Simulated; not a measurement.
# Work function of 1T-ZnCl₂ under W₂CO₂ MXene

1T-ZnCl₂ under W₂CO₂ MXene between vacuum on both sides (PBE-D3(BJ), 18 × 18 k-points in the plane). The curve is the electrostatic potential energy of an electron, averaged over planes parallel to the surface; zero is the Fermi level.

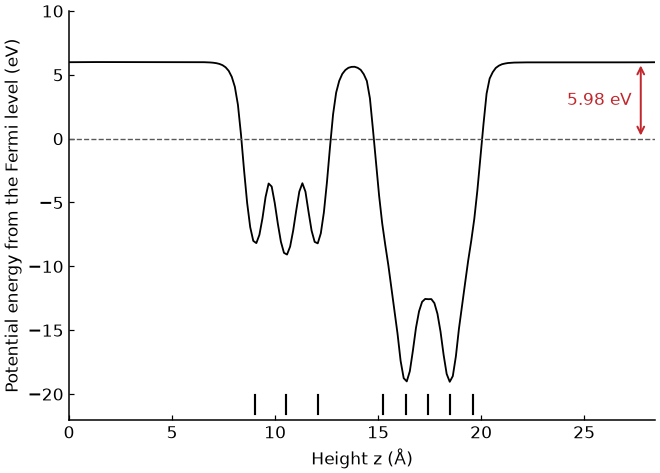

Away from the layers the potential is flat, and its height above the Fermi level is the work function: 5.98 eV on the upper face and 6.00 eV on the lower one. The ticks at the foot mark the eight atomic layers, 10.6 Å from the first to the last. Near the atoms the curve depends on how their cores are smoothed; only its flat parts count here. Both sheets share one cell in the plane, so at least one of them is strained.

Values given without a source come from calculations.

Cost of the run (SCF, bands and DOS, PBE-D3(BJ), ZnW2CCl2O2, 8 atoms, k-mesh 18×18×1, cutoff 420 eV): 40 s of wall time on 4 threads of Arm Neoverse V1, shared host.
